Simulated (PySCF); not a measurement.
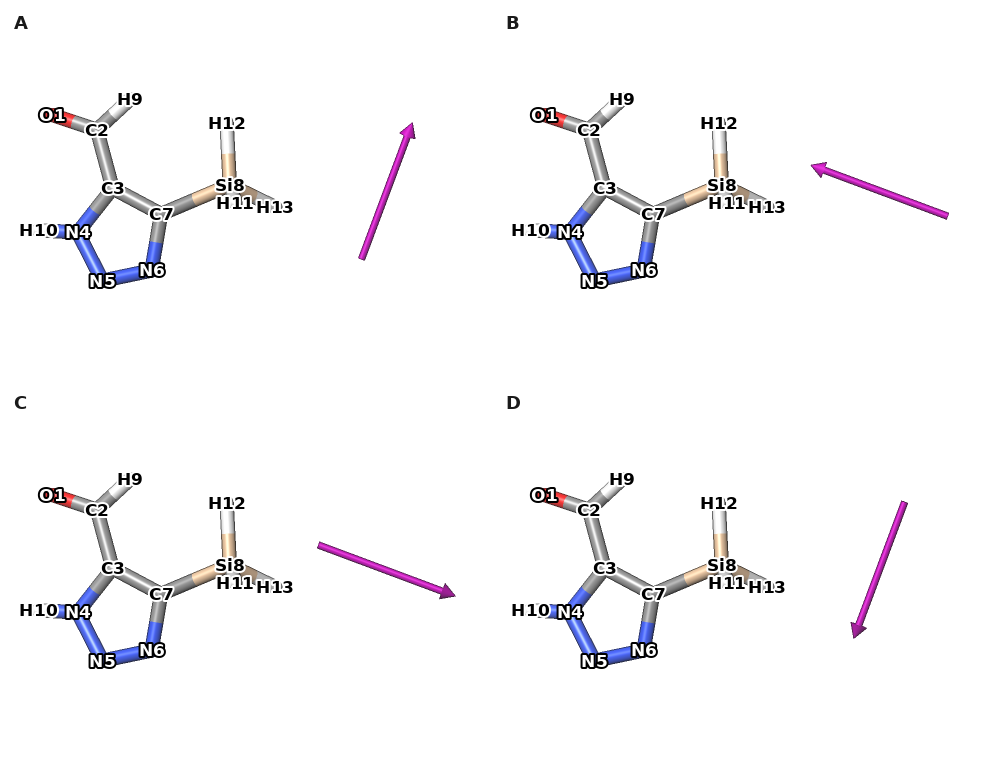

The same molecule four times, each with an arrow. The geometry was computed by an optimisation with GFN2-xTB. No frequency run is at hand to confirm it as a minimum. Properties computed with B3LYP/pcJ-1, gas phase (PySCF 2.14.0).

### Which arrow points along the dipole moment, from the negative to the positive end?

A. The dipole moment is 1.66 D; it points from the side of N5 to the side of H12 (the outermost atoms at the two ends).

The geometry is semi-empirical. Around Si such bond lengths and angles can be off by a tenth of an ångström or more and by several degrees, and values that hang on the shape move with them.

Time and hardware: the B3LYP/pcJ-1 indirect spin-spin coupling run behind this (13 atoms in its input) needed 2.7 min on one thread (processor not recorded).
